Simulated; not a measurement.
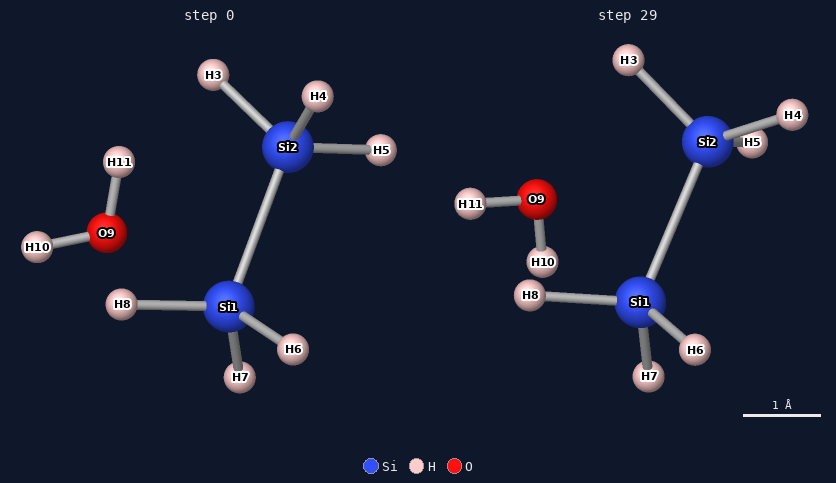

The structure of Si2H8O before (left) and after (right) a relaxation, at one scale.

A ball-and-stick model, seen at a tilt.

The run was meant to prepare an end point of a later path (reaction) calculation, from a guessed geometry; whether the relaxed structure still is that end point isn't judged here.

The calculation used RKS PBE0-D4/6-31G*.

Input
```yaml
crystal:
  periodic: [false, false, false]
  atoms:
    - { symbol: Si, position_ang: [0.272832, 0.011251, 0.124035] }
    - { symbol: Si, position_ang: [0.186139, 0.014815, 2.377995] }
    - { symbol: H, position_ang: [-1.084121, -0.50704, 2.982642] }
    - { symbol: H, position_ang: [1.264772, -0.858638, 2.932366] }
    - { symbol: H, position_ang: [0.396201, 1.390205, 2.918901] }
    - { symbol: H, position_ang: [1.725348, -0.01301, -0.250285] }
    - { symbol: H, position_ang: [-0.310941, 1.227499, -0.49427] }
    - { symbol: H, position_ang: [-0.32073, -1.231052, -0.442736] }
    - { symbol: O, position_ang: [-2.534816, 0.157918, 0.758295] }
    - { symbol: H, position_ang: [-2.930813, -0.534704, 0.210951] }
    - { symbol: H, position_ang: [-2.353471, -0.286945, 1.617405] }
basis:
  gaussian: { orbitals: "6-31G*" }
hamiltonian:
  xc: pbe0
  dispersion: d4
relax:
  f_tol: 0.03
  max_steps: 50
output:
  orbitals: {}
```

Command:
```bash
dft run input.yaml --threads 1 --pin off --max-ram 2048MiB --backend cpu --events-out ev --progress --plain --runs-dir out
```

Describe what moved and what it gained.

After 22 accepted moves (29 points after the start) the energy has fallen by 3.98 kcal/mol. The largest force component goes from 1.2 to 0.0045 eV/Å. The line search rejected the trial steps at points 2, 6, 12, 16, 19, 23, 26 of the run, counted from 0. The forces were under the threshold at step 25 (counted from 0), but the run went on from there. H10 moves most after the best rigid fit: 1.39 Å. Largest moves by element: H 1.39 Å, O 0.46 Å, Si 0.20 Å. Some distances before and after: Si1–Si2 2.256 → 2.338 Å, O9–H11 0.984 → 0.966 Å, Si1–H7 1.484 → 1.493 Å, Si1–H6 1.500 → 1.495 Å. Among the angles between lasting bonds that change: Si2–Si1–H6 106.7° → 112.0°, Si1–Si2–H3 115.8° → 111.2°, H7–Si1–H8 111.6° → 107.8°. Among other motions, groups turn about Si1–Si2 by about 35°. The run took 98 s on 1 thread of Arm Neoverse V1, on a shared host, peak memory 0.13 GiB.
